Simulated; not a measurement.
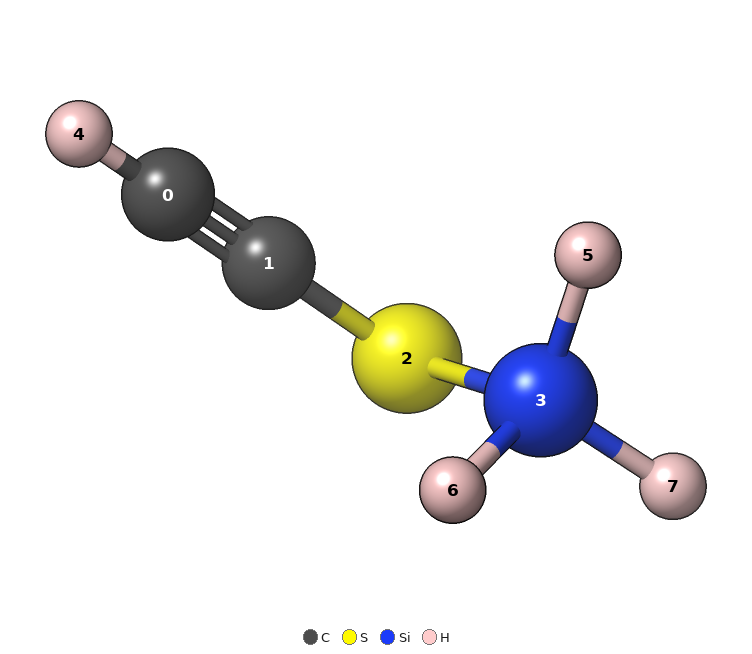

The picture shows the input geometry. Atoms are numbered from 0, in the order of the input.

The calculation was set up as follows.

```yaml
crystal:
  periodic: [false, false, false]
  atoms:
    - {symbol: C, position_ang: [2.057261, 1.117593, 0.061528]}
    - {symbol: C, position_ang: [1.392362, 0.167774, 0.387945]}
    - {symbol: S, position_ang: [0.498418, -1.173926, 0.865310]}
    - {symbol: Si, position_ang: [-1.325018, -0.606223, -0.132703]}
    - {symbol: H, position_ang: [2.646286, 1.955975, -0.225797]}
    - {symbol: H, position_ang: [-1.810822, 0.686152, 0.404281]}
    - {symbol: H, position_ang: [-1.088749, -0.503642, -1.591550]}
    - {symbol: H, position_ang: [-2.277738, -1.701005, 0.175286]}
basis:
  gaussian: {orbitals: "6-31G*"}
hamiltonian: {xc: {name: BLYP}}
md: {timestep: 1 fs, n_steps: 20, ensemble: nvt_nose_hoover, temperature: 700, initial_velocities: maxwell_boltzmann, seed: 691}
```

Command:

```sh
dft run in.yaml --threads 2 --pin off --events-out ev --progress --plain --max-ram 4352MiB
```

What the program printed (its end):

```
mean field -20847.64190224 eV, -766.1367088680 hartree, gradient 1.8e-5 eV, S^2 0.000000; 1 other end points of the search recorded, 0 dependent functions left out
the calculation of the forces begins
reference -20847.64223642 eV, -766.1367211490 hartree; 23, 23 occupied and 53, 53 virtual orbitals, 918 factors
md step    20: t =    20.00 fs  T =   261.7 K  F+E_penalty+E_count = -20847.64190224 eV  E_kin = 0.202933 eV  conserved = -20847.44294981 eV  (30 SCF iters)
Total energy: -20847.64223642 eV, -766.1367211490 hartree
Atom 0 at     2.053187     1.186977     0.108249 Å, force     0.688425     1.084127    -0.447811 eV/Å
Atom 1 at     1.451169     0.167212     0.322144 Å, force    -2.010841    -3.170336     1.355161 eV/Å
Atom 2 at     0.502946    -1.216644     0.894128 Å, force     0.438900     1.411553    -0.439168 eV/Å
Atom 3 at    -1.341791    -0.580725    -0.140729 Å, force    -1.465030    -0.059814     0.502422 eV/Å
Atom 4 at     2.587547     1.805601    -0.541189 Å, force     0.792775     1.120088    -0.455387 eV/Å
Atom 5 at    -2.141237     0.754524     0.266928 Å, force     1.041157    -1.192914    -0.151468 eV/Å
Atom 6 at    -1.024223    -0.504506    -1.588710 Å, force    -0.012738     0.040896    -0.118903 eV/Å
Atom 7 at    -2.281984    -1.789952     0.159593 Å, force     0.527351     0.766400    -0.244847 eV/Å
Dipole moment:    -0.171321     0.061786    -0.194545 e Å
```

Self-consistency was reached.

Run time: the run behind this (8 atoms in its input) took 31 s of wall time on 2 threads of Arm Neoverse V1. The host was shared with other jobs. The program was a development build.
